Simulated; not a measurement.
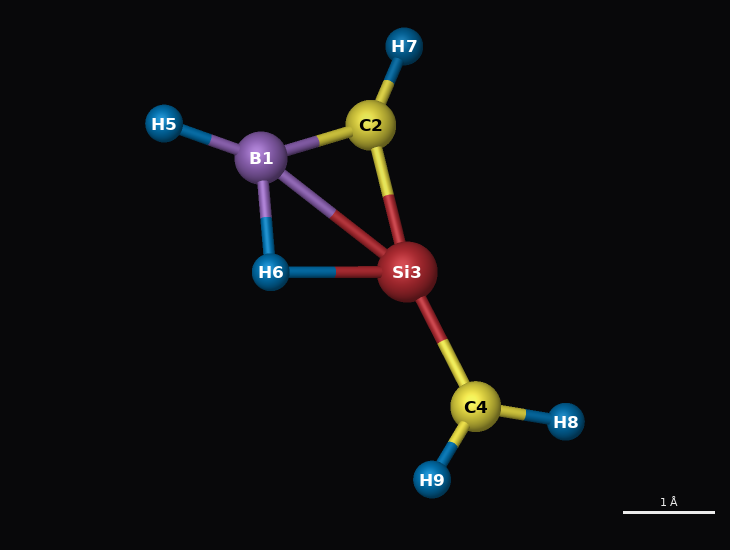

The computed structure is the end point of a PBE0-D4/def2-TZVP optimisation. No frequency run is at hand to confirm it as a minimum.

Estimate the angles B1–C2–Si3, B1–C2–H7, B1–Si3–C2, B1–Si3–C4, B1–Si3–H6, C2–B1–H5, C2–B1–H6, Si3–B1–H5, Si3–B1–H6, Si3–C2–H7, Si3–C4–H8, C4–Si3–H6.

```
    angle  degrees
B1–C2–Si3     80.6
 B1–C2–H7    136.0
B1–Si3–C2     43.6
B1–Si3–C4    151.0
B1–Si3–H6     40.4
 C2–B1–H5    144.6
 C2–B1–H6    109.1
Si3–B1–H5    159.6
Si3–B1–H6     53.3
Si3–C2–H7    143.4
Si3–C4–H8    120.0
C4–Si3–H6    110.5
```

The PBE0-D4/def2-TZVP run behind this (9 atoms in its input) took 26 s of wall time on 2 threads of Arm Neoverse V2. The host was shared, and the program was a development build.
